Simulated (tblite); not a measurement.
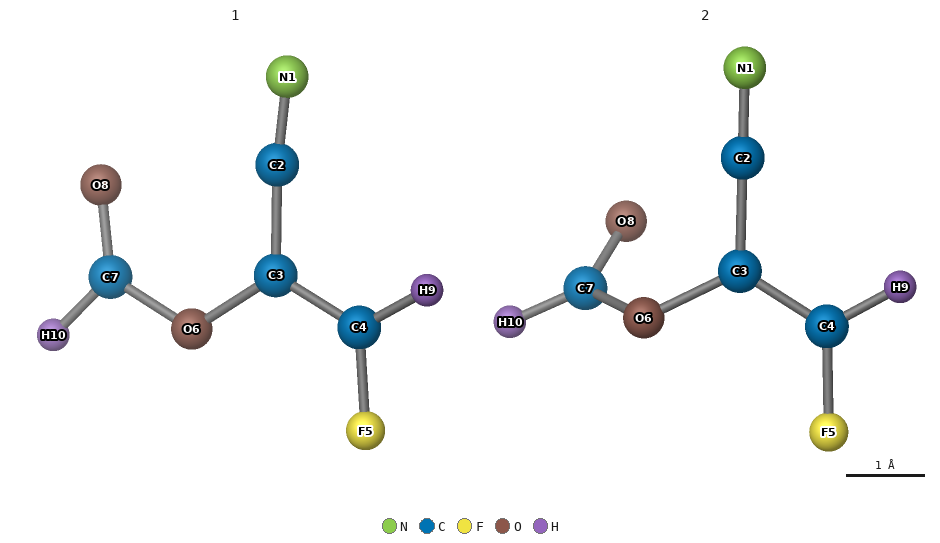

Two geometries of C$_{4}$H$_{2}$FNO$_{2}$, drawn at one scale. One is the start of a relaxation, the other its converged end. A ball-and-stick model, seen at a tilt.

The calculation used GFN2-xTB geometry optimisation, gas phase (tblite). 

### Which one is relaxed?

Structure 1 is the relaxed one. Over 77 geometry steps the energy falls by 54.2 kJ/mol. O8 moves most after the best rigid fit: 1.12 Å. Largest moves by element: O 1.12 Å, H 0.44 Å, N 0.33 Å, C 0.33 Å, F 0.25 Å. Some distances before and after: C7–O8 1.264 → 1.189 Å, O6–C7 1.400 → 1.334 Å, C2–C3 1.463 → 1.423 Å, C4–F5 1.364 → 1.327 Å. Among the angles between lasting bonds that change: O6–C7–H10 121.6° → 107.5°, O6–C7–O8 116.6° → 126.6°, C2–C3–O6 117.8° → 122.2°. Groups turn about C3–O6 by about 55°. Cost: 0.6 s on 1 thread of Arm Neoverse N1, on a shared host.
